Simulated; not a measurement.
# Atomic motion in the optical modes of ZnH₂

ZnH₂, trigonal, space group P3̄m1 (No. 164); a = 2.737 Å and c = 4.312 Å. The arrows show how the atoms move in two of the vibrations at the zone centre; half a period later all arrows turn round. Modes computed with PBEsol by linear response (a plane-wave cutoff of 420 eV and 12 × 12 × 6 k-points), at the computed lattice constants.

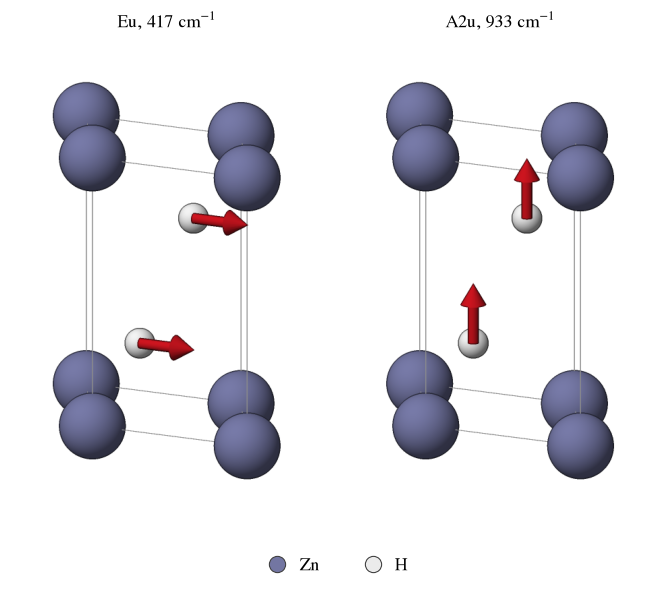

- The Eu mode at 417 cm⁻¹ is twofold, so the motion can also point elsewhere; in it H has 97 % of the kinetic energy.
- The A2u mode at 933 cm⁻¹: H has 97 % of the kinetic energy.
- The electric field that a polar vibration sets up near the zone centre splits off a longitudinal mode at a higher frequency, which isn't drawn here.

Away from the zone centre this structure has imaginary frequencies with PBEsol, so it isn't stable at this level.

The structure was drawn up for calculations; no measured crystal of this kind stands behind it.

Run time: 8 min on 4 threads of Arm Neoverse N1, shared host (DFPT phonons and Raman tensors, PBEsol, ZnH2, 3 atoms, k-mesh 12×12×6, cutoff 420 eV).
